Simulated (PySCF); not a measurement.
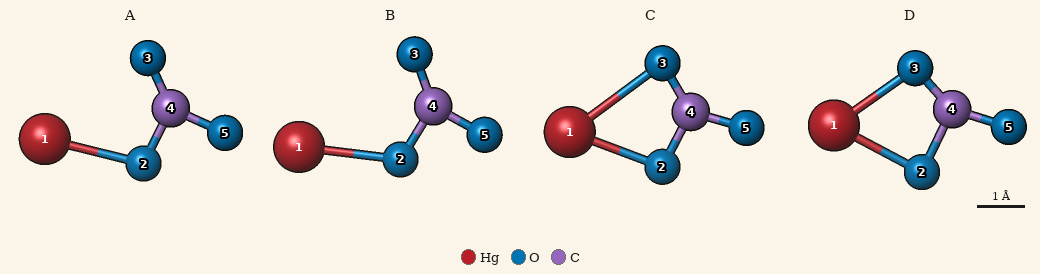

4 geometries from one relaxation of HgCO$_{3}$, in shuffled order. Style: ball-and-stick. Shown face on.

The start is a saddle point found before, displaced along its imaginary mode.

Computed with RKS PBE0, Hg def2-SVP with ECP60, O def2-SVP, C def2-SVP; non-relativistic Hamiltonian with scalar-relativistic core potentials; density fitting in PySCF 2.14.0. Settings: symmetry kept (Cs).

Put them in the order of the run, from the start to the converged end.

Answer. D, C, A, B. They are steps 0, 4, 6, 13, at +111.9 kJ/mol, +20.2 kJ/mol, +7.84 kJ/mol relative to the last. The atom that moves furthest after the best rigid fit is Hg1 (0.57 Å). Largest moves by element: Hg 0.57 Å, O 0.52 Å, C 0.07 Å. Some distances before and after: Hg1–O3 2.161 → 3.220 Å, O2–C4 1.518 → 1.357 Å, Hg1–O2 2.147 → 2.205 Å, C4–O5 1.280 → 1.267 Å. Bonds break: Hg1–O3 (2.16 → 3.22 Å). Bond angles that change, for instance: Hg1–O2–C4 87.8° → 114.7°, O2–C4–O3 112.5° → 129.1°, O3–C4–O5 149.1° → 138.2°. The energy falls by 111.9 kJ/mol in 13 geometry steps. Largest force component: 7.3 eV/Å at the start, 0.0053 eV/Å at the end.

Time and hardware: the PySCF run behind this (5 atoms in its input) took 24 s of wall time on 2 threads of Arm Neoverse V2. The host was shared with other jobs, which can slow a run.
